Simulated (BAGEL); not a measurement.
# doublet AlPNH4OF+: levels of theory compared

We compute a comparison of 4 runs (UHF/STO-3G, ROHF/6-31G*, ROHF/def2-SVP, UHF/def2-SVP) of doublet AlPNH4OF+. 

The results are computed with BAGEL 1.2.2.

3 further runs of the same task are left out: 3 set aside as unsound or not needed.

## (1) The molecule

AlPNH4OF+: 9 atoms, total charge +1, spin state doublet. As SMILES of the parent species, `[NH2][Al]([F])[PH]O`. Geometry: relaxed at PBE0-D4/def2-TZVP. This is one conformer, not always the lowest. That shape belongs to the parent species and isn't relaxed for this state.

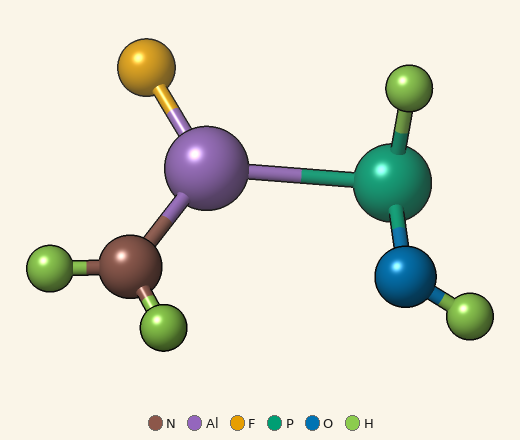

The structure, seen from a chosen angle (nitrogen brown, aluminium purple, fluorine amber, phosphorus teal, oxygen blue, hydrogen green).

## (2) The energy at UHF/STO-3G (density fitting with cc-pvqz-jkfit) (run 1)

Input file input.json:

```json
{ "bagel" : [

{
  "title" : "molecule",
  "basis" : "sto-3g",
  "df_basis" : "cc-pvqz-jkfit",
  "angstrom" : true,
  "geometry" : [
    { "atom" : "N", "xyz" : [       1.489200,       1.004600,      -0.185800 ] },
    { "atom" : "Al", "xyz" : [       0.882400,      -0.572900,       0.285200 ] },
    { "atom" : "F", "xyz" : [       1.905300,      -1.677400,       0.966000 ] },
    { "atom" : "P", "xyz" : [      -1.322700,      -1.196100,      -0.158400 ] },
    { "atom" : "O", "xyz" : [      -1.889900,       0.351100,      -0.471500 ] },
    { "atom" : "H", "xyz" : [       0.893900,       1.722700,      -0.565900 ] },
    { "atom" : "H", "xyz" : [       2.431700,       1.338900,      -0.072400 ] },
    { "atom" : "H", "xyz" : [      -1.643200,      -1.310200,       1.230300 ] },
    { "atom" : "H", "xyz" : [      -2.658100,       0.293000,      -1.044600 ] }
  ]
},

{
  "title" : "uhf",
  "charge" : 1,
  "nopen" : 1
},

{
  "title" : "print",
  "file" : "orbitals.molden",
  "orbitals" : true
}

]}
```

On the command line:

```console
BAGEL_NUM_THREADS=1 BAGEL input.json > input.out
```

What it wrote:

```text
* using 1 threads per process

  ===============================================================
  ===============================================================

  *** Geometry ***

  { "atom" : "N", "xyz" : [      2.814180,      1.898419,     -0.351111 ] },
  { "atom" : "Al", "xyz" : [      1.667494,     -1.082624,      0.538950 ] },
  { "atom" : "F", "xyz" : [      3.600495,     -3.169827,      1.825475 ] },
  { "atom" : "P", "xyz" : [     -2.499541,     -2.260301,     -0.299333 ] },
  { "atom" : "O", "xyz" : [     -3.571393,      0.663483,     -0.891006 ] },
  { "atom" : "H", "xyz" : [      1.689226,      3.255431,     -1.069396 ] },
  { "atom" : "H", "xyz" : [      4.595247,      2.530154,     -0.136816 ] },
  { "atom" : "H", "xyz" : [     -3.105198,     -2.475919,      2.324930 ] },
  { "atom" : "H", "xyz" : [     -5.023081,      0.553690,     -1.974008 ] },

  Number of auxiliary basis functions:      818

  Since a DF basis is specified, we compute 2- and 3-index integrals:
    o Being stored without compression. Storage requirement is 0.009 GB

  Number of basis functions:       37
  Number of electrons      :       56

    * METHOD: MOLECULE                             0.47

  *** Open-shell HF ***

  === Nuclear Repulsion ===
   276.1512580034

      * DIIS with orbital gradients will be used.

  === UHF iteration (sto-3g) ===
      0       -803.57358528          0.03450594           0.09
      1       -803.73385857          0.01269642           0.09
      2       -803.75411879          0.00460669           0.09
      3       -803.75725394          0.00129698           0.09
      4       -803.75839544          0.00053441           0.09
      5       -803.75865790          0.00033977           0.09
[... 15 lines of this table left out ...]
     21       -803.75892947          0.00000001           0.09
     22       -803.75892947          0.00000001           0.09
    * SCF iteration converged.

    * S^2 (UHF) is 0.7566

    * Permanent dipole moment:
           (    1.899887,     0.478963,     0.530010) a.u.

    * METHOD: UHF                                  2.20

    * METHOD: PRINT                                0.00

  ===============================================================
```

It took 2.8 s on 1 thread of Intel Xeon 6975P-C (Granite Rapids), shared host; peak memory 0.1 GiB.

## (3) The energy at ROHF/6-31G(d) (density fitting with cc-pvqz-jkfit, spherical functions) (run 2)

Input file input.json:

```json
{ "bagel" : [

{
  "title" : "molecule",
  "basis" : "6-31gs.json",
  "df_basis" : "cc-pvqz-jkfit",
  "angstrom" : true,
  "geometry" : [
    { "atom" : "N", "xyz" : [    1.489200,    1.004600,   -0.185800 ] },
    { "atom" : "Al", "xyz" : [    0.882400,   -0.572900,    0.285200 ] },
    { "atom" : "F", "xyz" : [    1.905300,   -1.677400,    0.966000 ] },
    { "atom" : "P", "xyz" : [   -1.322700,   -1.196100,   -0.158400 ] },
    { "atom" : "O", "xyz" : [   -1.889900,    0.351100,   -0.471500 ] },
    { "atom" : "H", "xyz" : [    0.893900,    1.722700,   -0.565900 ] },
    { "atom" : "H", "xyz" : [    2.431700,    1.338900,   -0.072400 ] },
    { "atom" : "H", "xyz" : [   -1.643200,   -1.310200,    1.230300 ] },
    { "atom" : "H", "xyz" : [   -2.658100,    0.293000,   -1.044600 ] }
  ]
},
{ "title" : "rohf", "charge" : 1, "nopen" : 1 },
{ "title" : "print", "file" : "orbitals.molden", "orbitals" : true }

]}
```

The basis set 6-31G* is read from a file made from the Basis Set Exchange's data (not shown).

On the command line:

```console
BAGEL_NUM_THREADS=1 BAGEL input.json > input.out
```

What it wrote:

```text
* using 1 threads per process

  ===============================================================
  ===============================================================

  *** Geometry ***

  { "atom" : "N", "xyz" : [      2.814180,      1.898419,     -0.351111 ] },
  { "atom" : "Al", "xyz" : [      1.667494,     -1.082624,      0.538950 ] },
  { "atom" : "F", "xyz" : [      3.600495,     -3.169827,      1.825475 ] },
  { "atom" : "P", "xyz" : [     -2.499541,     -2.260301,     -0.299333 ] },
  { "atom" : "O", "xyz" : [     -3.571393,      0.663483,     -0.891006 ] },
  { "atom" : "H", "xyz" : [      1.689226,      3.255431,     -1.069396 ] },
  { "atom" : "H", "xyz" : [      4.595247,      2.530154,     -0.136816 ] },
  { "atom" : "H", "xyz" : [     -3.105198,     -2.475919,      2.324930 ] },
  { "atom" : "H", "xyz" : [     -5.023081,      0.553690,     -1.974008 ] },

  Number of auxiliary basis functions:      818

  Since a DF basis is specified, we compute 2- and 3-index integrals:
    o Being stored without compression. Storage requirement is 0.048 GB

  Number of basis functions:       86
  Number of electrons      :       56

    * METHOD: MOLECULE                             0.61

  *** Open-shell HF ***

  === Nuclear Repulsion ===
   276.1512580034

      * DIIS with orbital gradients will be used.

  === ROHF iteration (6-31gs.json) ===
      0       -813.06299214          0.05283443           0.26
      1       -813.30898503          0.03761540           0.25
      2       -813.41923349          0.02541774           0.25
      3       -813.50754675          0.00155611           0.25
      4       -813.50862994          0.00087119           0.26
      5       -813.50901879          0.00035494           0.25
[... 15 lines of this table left out ...]
     21       -813.50924831          0.00000001           0.25
     22       -813.50924831          0.00000001           0.26
    * SCF iteration converged.

    * S^2 (ROHF) is 0.7500

    * Permanent dipole moment:
           (    2.367345,     0.266809,     0.819726) a.u.

    * METHOD: ROHF                                 6.10

    * METHOD: PRINT                                0.01

  ===============================================================
```

Wall time 6.9 s (1 thread of Intel Xeon 6975P-C (Granite Rapids), shared host); peak memory 0.2 GiB.

Run 3 isn't shown in full; the table further down has it.

## (4) The energy at UHF/def2-SVP (density fitting with cc-pvqz-jkfit) (run 4)

Input file job.json:

```json
{ "bagel" : [

{
  "title" : "molecule",
  "basis" : "svp",
  "df_basis" : "cc-pvqz-jkfit",
  "angstrom" : "true",
  "geometry" : [
    { "atom" : "N", "xyz" : [    1.489200,    1.004600,   -0.185800 ] },
    { "atom" : "Al", "xyz" : [    0.882400,   -0.572900,    0.285200 ] },
    { "atom" : "F", "xyz" : [    1.905300,   -1.677400,    0.966000 ] },
    { "atom" : "P", "xyz" : [   -1.322700,   -1.196100,   -0.158400 ] },
    { "atom" : "O", "xyz" : [   -1.889900,    0.351100,   -0.471500 ] },
    { "atom" : "H", "xyz" : [    0.893900,    1.722700,   -0.565900 ] },
    { "atom" : "H", "xyz" : [    2.431700,    1.338900,   -0.072400 ] },
    { "atom" : "H", "xyz" : [   -1.643200,   -1.310200,    1.230300 ] },
    { "atom" : "H", "xyz" : [   -2.658100,    0.293000,   -1.044600 ] }
  ]
},
{
  "title" : "uhf",
  "charge" : 1,
  "nopen" : 1
},
{
  "title" : "print",
  "file" : "orbitals.molden",
  "orbitals" : "true"
}

]}
```

On the command line:

```console
BAGEL_NUM_THREADS=1 BAGEL job.json > job.out
```

What it wrote:

```text
* using 1 threads per process

  ===============================================================
  ===============================================================

  *** Geometry ***

  { "atom" : "N", "xyz" : [      2.814180,      1.898419,     -0.351111 ] },
  { "atom" : "Al", "xyz" : [      1.667494,     -1.082624,      0.538950 ] },
  { "atom" : "F", "xyz" : [      3.600495,     -3.169827,      1.825475 ] },
  { "atom" : "P", "xyz" : [     -2.499541,     -2.260301,     -0.299333 ] },
  { "atom" : "O", "xyz" : [     -3.571393,      0.663483,     -0.891006 ] },
  { "atom" : "H", "xyz" : [      1.689226,      3.255431,     -1.069396 ] },
  { "atom" : "H", "xyz" : [      4.595247,      2.530154,     -0.136816 ] },
  { "atom" : "H", "xyz" : [     -3.105198,     -2.475919,      2.324930 ] },
  { "atom" : "H", "xyz" : [     -5.023081,      0.553690,     -1.974008 ] },

  Number of auxiliary basis functions:      818

  Since a DF basis is specified, we compute 2- and 3-index integrals:
    o Being stored without compression. Storage requirement is 0.063 GB

  Number of basis functions:       98
  Number of electrons      :       56

    * METHOD: MOLECULE                             0.56

  *** Open-shell HF ***

  === Nuclear Repulsion ===
   276.1512580034

      * DIIS with orbital gradients will be used.

  === UHF iteration (svp) ===
      0       -812.73357999          0.04708384           0.31
      1       -812.98815406          0.03449037           0.30
      2       -813.10139094          0.02299195           0.30
      3       -813.18822005          0.00138262           0.30
      4       -813.18947010          0.00067532           0.30
      5       -813.18976289          0.00024694           0.30
[... 17 lines of this table left out ...]
     23       -813.18988033          0.00000001           0.30
     24       -813.18988033          0.00000001           0.30
    * SCF iteration converged.

    * S^2 (UHF) is 0.7629

    * Permanent dipole moment:
           (    2.384028,     0.220636,     0.763405) a.u.

    * METHOD: UHF                                  7.72

    * METHOD: PRINT                                0.01

  ===============================================================
```

It took 8.7 s on 1 thread of Intel Xeon 6975P-C (Granite Rapids), shared host; peak memory 0.22 GiB.

## (5) The series

| run | level | energy (Eh) | ⟨S²⟩ | wall time |
| --- | --- | --- | --- | --- |
| 1 | UHF/STO-3G (density fitting with cc-pvqz-jkfit) | -803.758929 | 0.757 | 2.8 s |
| 2 | ROHF/6-31G* (density fitting with cc-pvqz-jkfit, spherical functions) | -813.509248 | 0.750 | 6.9 s |
| 3 | ROHF/def2-SVP (density fitting with cc-pvqz-jkfit) | -813.186195 | 0.750 | 7.8 s |
| 4 | UHF/def2-SVP (density fitting with cc-pvqz-jkfit) | -813.189880 | 0.763 | 8.7 s |

## (6) Summary of results

| quantity | value |
| --- | --- |
| run 4: total energy | -813.18988 Eh |
| run 4: ⟨S²⟩ | 0.763 |

**Reading.** In run 1 the basis is minimal, so the values are rough. All runs together took 26 s, the longest 8.7 s.
